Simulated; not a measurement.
**Single-point calculation, with input and output: AgF**

System: AgF (F-43m, 2 atoms in the cell).
Method: DFT, PBE, plane waves, PAW, no spin polarisation.

The structure was built on a prototype by a generator. The geometry comes from this level: r2SCAN (a point of a series of strains). Figures and captions count atoms from 1; the log counts them from 0 in places.

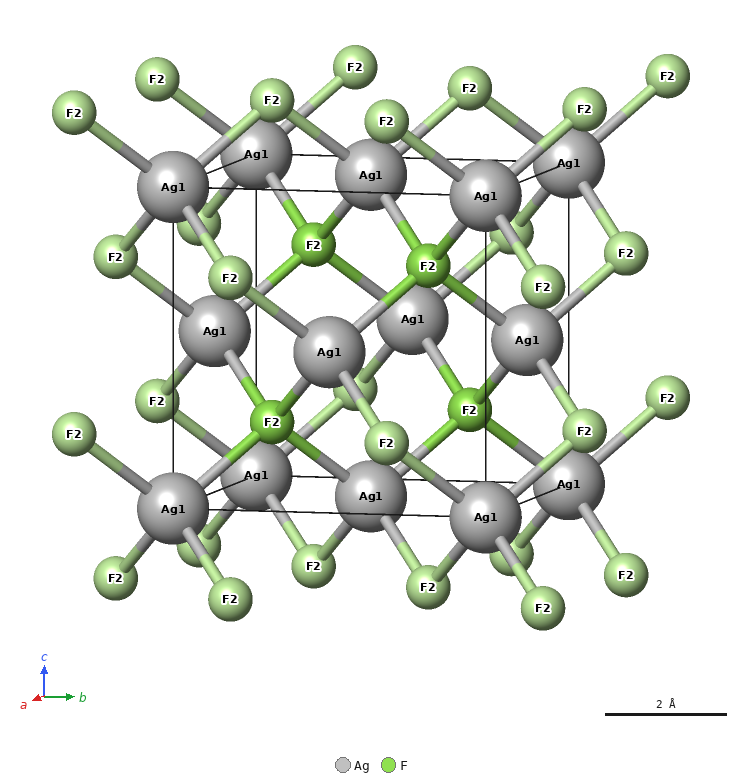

**Figure 1.** The structure (ball-and-stick view of the cell 4 times as large as that of the calculation, set on its symmetry axes, seen slightly off an axis; neighbours outside the cell are drawn fainter; atoms are numbered from 1 in the order of the input).

### The input
```yaml
crystal:
  lattice:
    - [0.0, 2.6741814776, 2.6741814776]
    - [2.6741814776, 0.0, 2.6741814776]
    - [2.6741814776, 2.6741814776, 0.0]
  atoms:
    - { symbol: Ag, position: [0.0, 0.0, 0.0] }
    - { symbol: F, position: [0.25, 0.25, 0.25] }
kpoints:
  mp_grid: { grid: [8, 8, 8] }
  band_path:
    path:
      - [0.0, 0.0, 0.0]
      - [-0.5, -0.5, 0.0]
      - [-0.375, -0.375, 0.25]
      - [-0.375, 0.0, 0.375]
      - [0.0, 0.0, 0.5]
      - [-0.5, -0.25, 0.25]
    npoints: 1
hamiltonian:
  xc: pbe
scf:
  occupations: { method: fermi_dirac, width: 0.02 }
  n_extra_bands: 4
output:
  forces: true
  stress: true
  eigenvalues: true
  write_density: true
  write_potential: true
  elf: true
  volumetric_format: npy
```

Machine: 4 threads of Intel Xeon @ 2.50GHz (Skylake/Cascade Lake), 32 GiB of memory available, shared host.

Launched with:
```bash
dft run input.yaml --threads 4 --pin off --max-ram 4608MiB --backend cpu --events-out ev --progress --plain --runs-dir out
```

### The program's output
```
scf.n_extra_bands = 4 over 13 filled bands (N_el = 26.0): the run solves 17 bands
Engine: dft, x86_64-unknown-linux-gnu
Pseudopotentials: kind: paw
Pseudopotential: Ag, paw, valence charge 19, recommended cutoff 420 eV (normal), Ag.paw
Pseudopotential: F, paw, valence charge 7, recommended cutoff 420 eV (normal), F.paw
Functional definition: PBE
  parameter kappa = 0.804
  parameter beta = 0.06672455060314922
  exchange = pbe_x(kappa = kappa, mu = beta*pi^2/3)
  correlation = pbe_c(beta = beta)
Crystal: 2 atoms, lattice volume = 38.247 Å³
Basis set: ecut = 420 eV, 725 PW (Γ), exchange–correlation on 54×54×54 points (8 copies of the dense FFT grid, shifted against one another)
Bands: 17, of which v1, the nominal top of the filled ones, is band 13 counted from 1 (12 counted from 0)
Symmetry: 24 space group operations
Space group: F-43m (ITA 216), of the structure as read, at distance tolerance 3.4e-5 Å
k-points: 29 of 512 (time reversal used)
Non-local potential: Ag, projectors of the file, l = 0: 3, l = 1: 2, l = 2: 2, l = 3: 1
Non-local potential: F, projectors of the file, l = 0: 2, l = 1: 2, l = 2: 1
PAW form: soft (Blöchl's): semilocal exchange-correlation on the pseudo side does not see the compensation charge
PAW one-centre angular grid: Ag, 590 points (default); XC on 64 Gauss nodes
PAW one-centre angular grid: F, 110 points (default); XC on 64 Gauss nodes
Initial density: superposition of atomic densities (neutral atoms: chi_scale 0, normalization atom), corrected by the library's trained network
Initial wavefunctions: pseudopotential atomic-orbital guess
Functional: x = pbe(κ = 0.804, μ = 0.2195149727645171), c = pbe(β = 0.06672455060314922)
SCF iter   1: F=—  HF=-8397.856948 eV  |F-HF|=—  |Δ(HF+E_count)|=         —  Δρ=2.33e-3  dr2=2.33e-3  ethr=1.77e-3  ⟨swp⟩=5.2  Hψ=2248  notcnv=0
preconditioner: auto → none  [insulator: Δε(μ)=0.105 eV  Ē_g=12.918 eV  σ=0.020 eV  W_gap=0.80  n_scr=14 (ndim 8)  ℏωp=25.5 eV  f_vac=0.236  D(μ)=0.06/eV (n_scr^D=0)  ε∞_Penn≈4.9]
SCF iter   2: F=—  HF=-8397.857416 eV  |F-HF|=—  |Δ(HF+E_count)|=   4.68e-4  Δρ=1.41e-3  dr2=4.21e-4  ethr=8.96e-6  ⟨swp⟩=2.0  Hψ=1073  notcnv=0
SCF iter   3: F=—  HF=-8397.857355 eV  |F-HF|=—  |Δ(HF+E_count)|=   6.18e-5  Δρ=3.51e-4  dr2=2.72e-5  ethr=1.62e-6  ⟨swp⟩=2.1  Hψ=847  notcnv=0
SCF iter   4: F=—  HF=-8397.857389 eV  |F-HF|=—  |Δ(HF+E_count)|=   3.43e-5  Δρ=6.29e-5  dr2=8.47e-7  ethr=1.05e-7  ⟨swp⟩=2.6  Hψ=847  notcnv=0
SCF iter   5: F=—  HF=-8397.857390 eV  |F-HF|=—  |Δ(HF+E_count)|=   5.90e-7  Δρ=2.92e-5  dr2=2.54e-7  ethr=3.26e-9  ⟨swp⟩=2.0  Hψ=755  notcnv=0
SCF iter   6: F=-8397.857390 eV  HF=-8397.857390 eV  |F-HF|=2.81e-8  |Δ(HF+E_count)|=   6.09e-8  Δρ=7.43e-6  dr2=1.15e-8  ethr=3.85e-10  ⟨swp⟩=8.2  Hψ=3064  notcnv=0
SCF 1 converged in 6 iterations: F = -8397.857390 eV  dr2 = 1.15e-8
  greatest PAW one-centre occupation: 1.000 electrons in one spin orbital (limit 2), on the Ag atom at site 0 (counted from 0), in its partial waves of l = 0
```

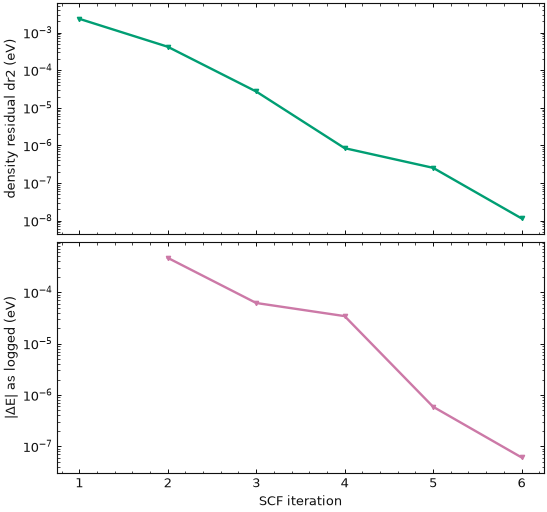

**Figure 2.** Convergence of the self-consistent field: density residual dr2 and size of the energy change against the SCF iteration. The residual falls at every step.

```
NSCF: frozen V_eff on 6 k-points
SCF converged after 6 iterations
Free energy (F): -8397.857390 eV
Harris-Foulkes:  -8397.857390 eV  (|F-HF|=2.81e-8)
Internal energy: -8397.857174 eV  (E = F + TS)
E sigma→0 (E₀):  -8397.857282 eV
Entropy (-TS):   -0.000215 eV (-0.108 meV/atom)
Fermi energy:    5.970300 eV
--- Per-component energies (eV) ---
  E_band       = -416.938612
  E_kinetic    = 734.447235
  E_local      = -3716.301641  (includes V_loc(G=0)·N_el)
  E_nonlocal   = 158.409577
  E_hartree    = 1611.694627
  E_xc         = -262.050485
  E_vxc        = -333.481187  (∫ρ·V_xc dr)
  E_paw        = -4106.372525  (= ΣΔE_a)
  E_vpaw       = -483.403396  (= ΣTr[D̂ρ^β])
  E_aug_tail   = 0.002443  (compensation charges beyond the density's cutoff)
  E_ewald      = -2817.686405
  E_smearing   = -0.000215  (= −TS)
  E_closure    = 0.000000  (closes the sum)
  Σ components = -8397.857390   (vs F -8397.857390, Δ=0.00e0)
--- Forces (eV/Å), atoms counted from 1 ---
  atom   1  Ag    -0.00000000     0.00000000    -0.00000000
  atom   2  F      0.00000000    -0.00000000     0.00000000
  max |Σ_I F_I| component: 1.06e-16 eV/Å
--- Stress (GPa, compression-positive) ---
        2.999863      -0.000000      -0.000000
        0.000000       2.999863       0.000000
        0.000000       0.000000       2.999863
  P = ⅓ Tr σ = 2.9999 GPa (29.999 kbar)
--- Band table (eV; the first three rows and the last of 29) ---
  k-point 0: bands = ["-82.9537", "-46.5025", "-46.5025", "-46.5025", "-16.0490", "1.5702", "1.5702", "1.5702", "4.5406", "4.5406", "5.9118", "5.9118", "5.9118", "5.9779", "18.9774", "18.9774", "18.9774"]
  k-point 1: bands = ["-82.9536", "-46.5033", "-46.5026", "-46.5026", "-16.0399", "1.5250", "1.6006", "1.6006", "4.5305", "4.5305", "5.6387", "5.8806", "5.8806", "6.4988", "17.5237", "18.9786", "18.9786"]
  k-point 2: bands = ["-82.9536", "-46.5052", "-46.5029", "-46.5029", "-16.0178", "1.4831", "1.6707", "1.6707", "4.5336", "4.5336", "5.2041", "5.7810", "5.7810", "7.6019", "15.1657", "18.8969", "18.8969"]
  k-point 28: bands = ["-82.9534", "-46.5066", "-46.5058", "-46.5046", "-15.9674", "1.5967", "1.8041", "2.0533", "4.4609", "4.5406", "4.7591", "4.8291", "5.4620", "12.4740", "12.8916", "14.8856", "14.9752"]
```

### File bands.tsv
```
# k_distance	band_0	band_1	band_2	band_3	band_4	band_5	band_6	band_7	band_8	band_9	band_10	band_11	band_12	band_13	band_14	band_15	band_16
# fermi_ev = 5.970300
# lock_threshold_ev = 1e-6
# [0, 0, 0] at k_distance = 0.000000
# [-0.5, -0.5, 0] at k_distance = 1.174787
# [-0.375, -0.375, 0.25] at k_distance = 1.590136
# [-0.375, 0, 0.375] at k_distance = 2.309543
# [0, 0, 0.5] at k_distance = 3.028950
# [-0.5, -0.25, 0.25] at k_distance = 3.859650
# levels_relative_to = fermi_ev
# free_energy_ev = -8397.857390
# largest_residual_norms_ev = 4.948e-4 3.180e-4 2.708e-4 3.380e-4 7.151e-5 2.153e-4 2.466e-4 2.645e-4 7.825e-4 6.213e-4 2.489e-4 3.425e-4 3.865e-4 5.732e-4 4.994e-4 8.510e-4 1.141e-3
0.000000	-88.923972	-52.472751	-52.472751	-52.472751	-22.019332	-4.400099	-4.400099	-4.400099	-1.429700	-1.429700	-0.058498	-0.058498	-0.058498	0.007614	13.007117	13.007117	13.007117
1.174787	-88.923690	-52.478207	-52.474877	-52.474877	-21.937656	-4.649936	-3.924853	-3.924853	-1.648587	-1.228315	-1.183862	-0.773522	-0.773522	5.646158	6.404001	11.073673	11.161496
1.590136	-88.923697	-52.477344	-52.475921	-52.474492	-21.939336	-4.474041	-4.010957	-4.010257	-1.621996	-1.331776	-1.287116	-0.847896	-0.603996	6.176507	6.647061	8.248116	11.582101
2.309543	-88.923697	-52.477344	-52.475921	-52.474492	-21.939336	-4.474041	-4.010957	-4.010257	-1.621996	-1.331776	-1.287116	-0.847896	-0.603996	6.176507	6.647061	8.248116	11.582101
3.028950	-88.923764	-52.478236	-52.473673	-52.473673	-21.957286	-4.392061	-4.210688	-4.210688	-1.438900	-1.335533	-1.335533	-0.417262	-0.417262	4.443130	5.497536	12.642318	12.642318
3.859650	-88.923692	-52.476948	-52.476146	-52.474881	-21.937674	-4.373646	-4.166162	-3.916977	-1.509444	-1.429667	-1.211225	-1.141169	-0.508261	6.503659	6.921311	8.915343	9.004905
```

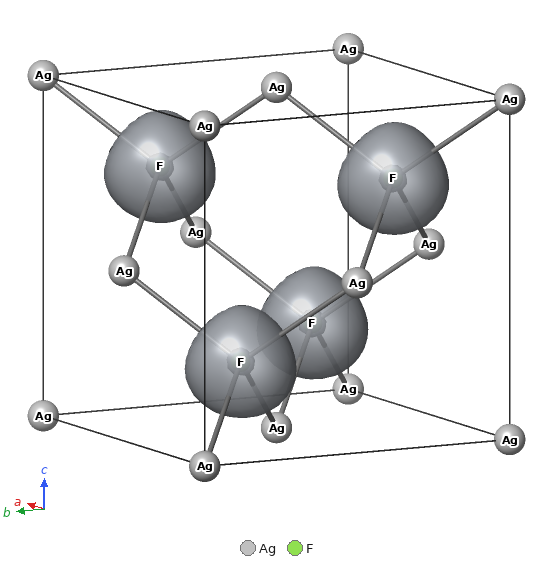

**Figure 3.** Isosurface of the ELF at 0.6 (grey), seen at an oblique angle. Only the valence region is drawn (cores and ρ < 0.01 e/Å³ removed). Sticks mark near contacts. The outline is the cell set on symmetry axes. Values along the shortest contacts: Ag–F (2.32 Å): the ELF is about 0.10 at the midpoint, which marks a largely ionic contact. The fields are those of the smooth PAW valence density.

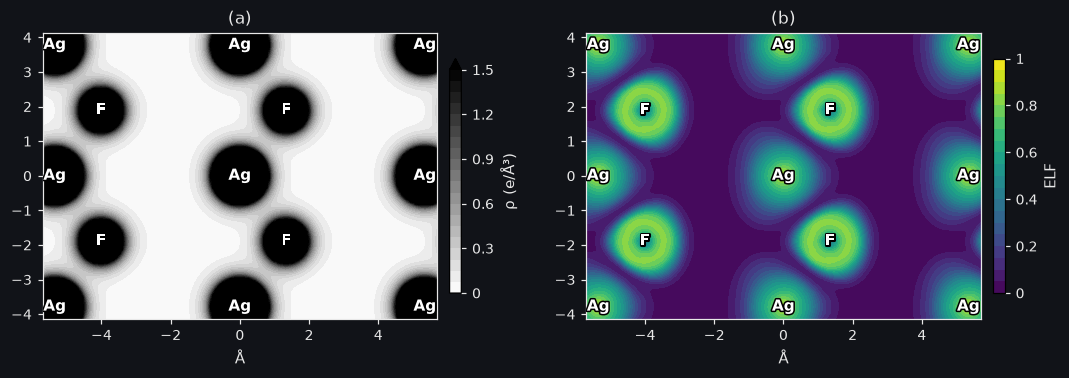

**Figure 4.** (a) valence electron density; (b) ELF on the (110) plane of the conventional cell. Atoms in the plane: Ag and F. Ag–F (2.32 Å): ρ at the midpoint is about 0.34 e/Å³; the ELF peaks at about 0.80 in the valence shell of F, 0.6 Å from its nucleus, and drops to about 0.05 between the two atoms (ionic bonding with no shared pair). Away from the nuclei the density in this plane falls to 0.007 e/Å³ at its lowest. The strong features right at Ag lie inside the PAW spheres (semicore, d or f shells) and say nothing about bonding.

### Results in brief

- outcome: converged
- space group (tolerance 0.01 Å): F-43m (216)
- electrons treated: 26
- free energy: −8397.8574 eV
- Fermi energy: 5.970 eV
- band gap: 0.07 eV
- pressure: 3.00 GPa
- largest force (length of the vector): under 0.001 eV/Å
- wall time: 1.4 s (CPU time 3.9 s)
- peak memory: 0.38 GiB
